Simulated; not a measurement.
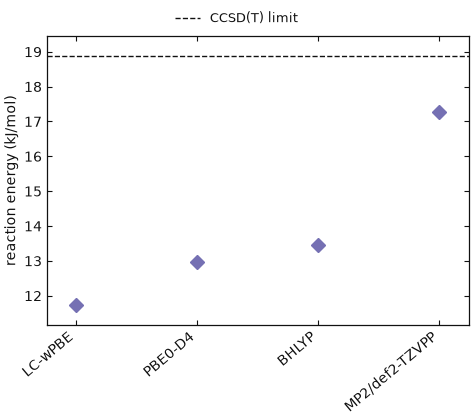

Electronic reaction energy of InSiH₄O₂F ([OH][In]([F])[O][SiH3]) + H₂O (O) → InH₂O₂F ([OH][In]([OH])[F]) + SiH₄O (O[SiH3]) (SMILES in brackets) at several levels (functionals in def2-TZVPP unless a basis is named), isolated molecules at PBE0-D4 triple-zeta geometries, minima by their frequencies, no zero-point or thermal terms. The line is frozen-core CCSD(T) at the basis limit (MP2 extrapolated from triple and quadruple zeta, plus CCSD(T) less MP2 in a smaller set). No dispersion term is added to LC-wPBE and BHLYP. The distance of MP2/def2-TZVPP to the limit includes basis error. Core potentials past Kr.

Q: What range do the values span, the line included?

A: From 11.7 kJ/mol (LC-wPBE) to 18.9 kJ/mol (CCSD(T) limit).

Q: Give the values.

A:
```csv
level,kJ/mol,less CCSD(T) limit
LC-wPBE,11.7,−7.1
PBE0-D4,13.0,−5.9
BHLYP,13.5,−5.4
MP2/def2-TZVPP,17.3,−1.6
CCSD(T) limit,18.9,0.0
```

Known limits of this run: outer-core shells are correlated without core-valence functions, which makes the correlated values less sure; spin-orbit coupling is left out, and with In it can shift these values; one conformer of each flexible molecule.
